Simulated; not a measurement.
SiPH$_{7}$: several calculations on one system

**1. Relaxation**

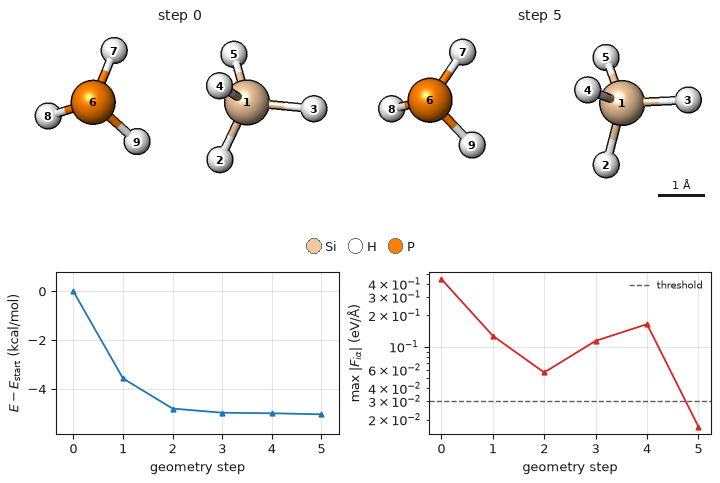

First and last geometry of a relaxation of SiPH₇, with the history of the run. The picture is a ball-and-stick view, seen face on.

The run was meant to prepare an end point of a later path (reaction) calculation, from a guessed geometry; whether the relaxed structure still is that end point isn't judged here.

Level of theory: RKS r2SCANh/6-31G*. (no spin polarisation; force threshold 0.03 eV/Å; at most 50 steps)

Read the history and describe the run.

It converged. H2 moves most after the best rigid fit: 0.59 Å. Largest moves by element: H 0.59 Å, P 0.51 Å, Si 0.33 Å. Among the contacts that change: Si1–H2 1.469 → 1.485 Å. The energy falls by 5.03 kcal/mol in 5 geometry steps. The largest force component goes from 0.45 to 0.017 eV/Å.

| step | E − E(0), kcal/mol | largest force component, eV/Å |
| --- | --- | --- |
| 0 | 0.00 | 0.4459 |
| 1 | -3.56 | 0.1275 |
| 2 | -4.80 | 0.0566 |
| 3 | -4.97 | 0.1139 |
| 4 | -4.99 | 0.1647 |
| 5 | -5.03 | 0.0171 |

**2. Relaxation**

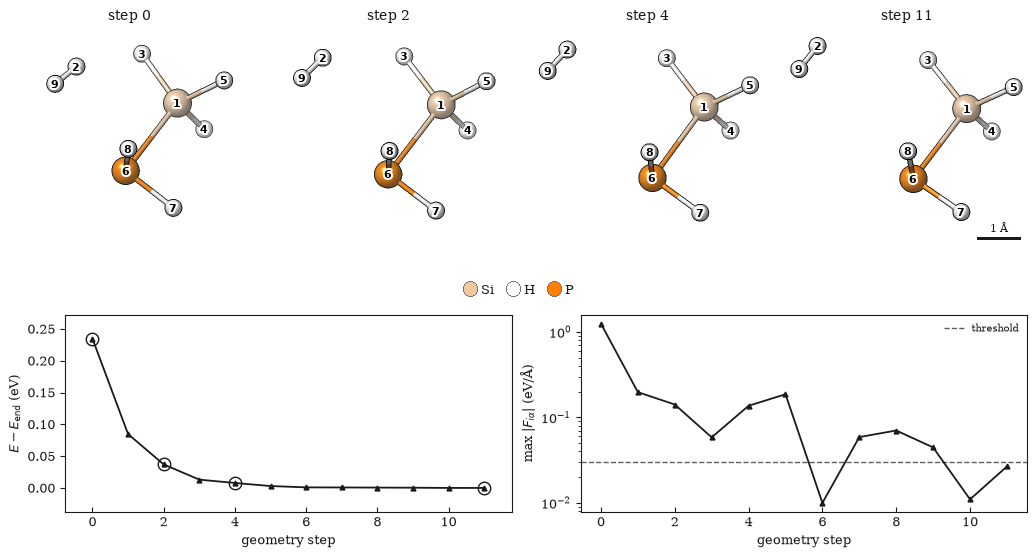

Frames of a relaxation of SiPH$_{7}$, marked on the history of the run. The picture is a ball-and-stick view, seen at a tilt.

The run was meant to prepare an end point of a later path (reaction) calculation, from a guessed geometry; whether the relaxed structure still is that end point isn't judged here.

Method: RKS r2SCANh/6-31G*.

The input:
```yaml
crystal:
  periodic: [false, false, false]
  atoms:
    - { symbol: Si, position_ang: [-0.538738, -0.039226, -0.352545] }
    - { symbol: H, position_ang: [0.116571, -0.033652, 2.240649] }
    - { symbol: H, position_ang: [0.743615, 0.352893, 0.295208] }
    - { symbol: H, position_ang: [-0.772234, 0.891925, -1.497862] }
    - { symbol: H, position_ang: [-0.373419, -1.420771, -0.901631] }
    - { symbol: P, position_ang: [-2.265301, 0.187791, 1.000274] }
    - { symbol: H, position_ang: [-3.206745, -0.194426, 0.002323] }
    - { symbol: H, position_ang: [-2.197116, -1.112813, 1.565903] }
    - { symbol: H, position_ang: [-0.331033, 0.056178, 2.780981] }
basis:
  gaussian: { orbitals: "6-31G*" }
hamiltonian:
  xc: r2scanh
relax:
  f_tol: 0.03
  max_steps: 50
```

Run as
```bash
dft run input.yaml --threads 1 --pin off --max-ram 2048MiB --backend cpu --events-out ev --progress --plain --runs-dir out
```

**Describe the path.**

The largest move after the best rigid fit is that of H2, 1.00 Å. Largest moves by element: H 1.00 Å, P 0.33 Å, Si 0.33 Å. Near-neighbour distances that change, for instance: Si1–P6 2.205 → 2.261 Å, H2–H9 0.707 → 0.740 Å, Si1–H5 1.496 → 1.489 Å. Bond angles that change, for instance: H3–Si1–P6 112.3° → 108.3°. Over 11 geometry steps the energy falls by 0.235 eV. The largest force component goes from 1.2 to 0.027 eV/Å. The forces were under the threshold at step 6 (counted from 0), but the run went on from there. From step 0 to 2: H2 moves most (0.37 Å), energy −0.198 eV. From step 2 to 4: H2 moves most (0.40 Å), energy −0.029 eV. From step 4 to 11: H2 moves most (0.24 Å), energy −0.008 eV.

**3. Path**

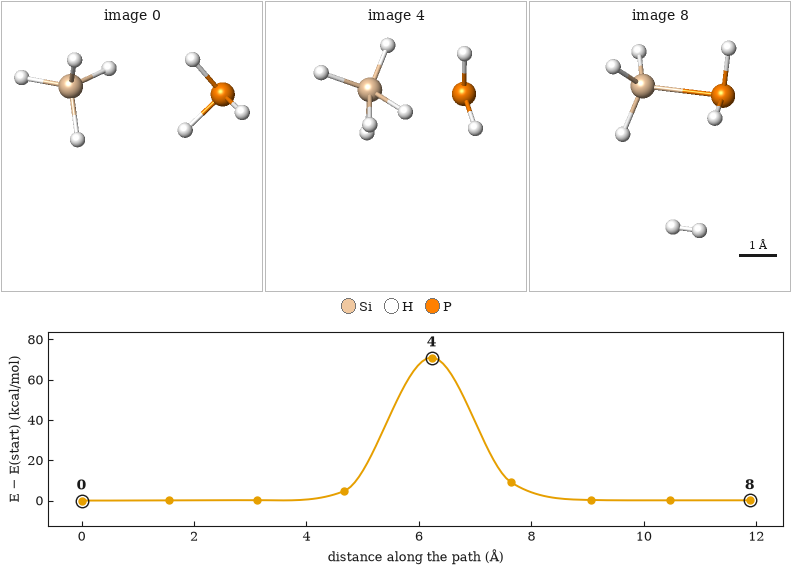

A nudged-elastic-band calculation for SiPH₇, made up at the start of SiH$_{4}$ and PH₃. Images are numbered from 0 (start) to 8 (end). A ball-and-stick model, seen from a free direction.

Method: RKS r2SCANh/6-31G* in the program. Set-up: 7 movable images; climbing image; force threshold 0.05 eV/Å; iteration limit 60; starting path through a guess of the saddle point.

What happens along the path, and what is the barrier?

Answer. Breaking: H–P (1.42 → 3.75 Å), H–Si (1.49 → 3.99 Å). Forming: H–H (3.00 → 0.74 Å), P–Si (4.24 → 2.26 Å). The barrier is about 71.0 kcal/mol in both directions, with image 4 at the top; the ends have nearly the same energy. The band converged in 33 iterations, with a climbing image at the top. At the top, the vibrational analysis gives one imaginary mode (1572i cm⁻¹), as a transition state must have.

Limits of the set-up: the start holds two separate molecules, 3.0 Å apart at their closest, whose relative position is a soft coordinate and is computed without a dispersion correction.

Wall-clock times: r2SCANh/6-31G* relaxation (2 runs, 9 atoms), 17 to 34 s each; r2SCANh/6-31G* vibrational analysis, 91 s; r2SCANh/6-31G* path search (9 atoms), 10 min. They ran on one thread of Arm Neoverse V2. The times give a sense of scale, and aren't a controlled comparison. The hosts were shared, and the program was a development build.
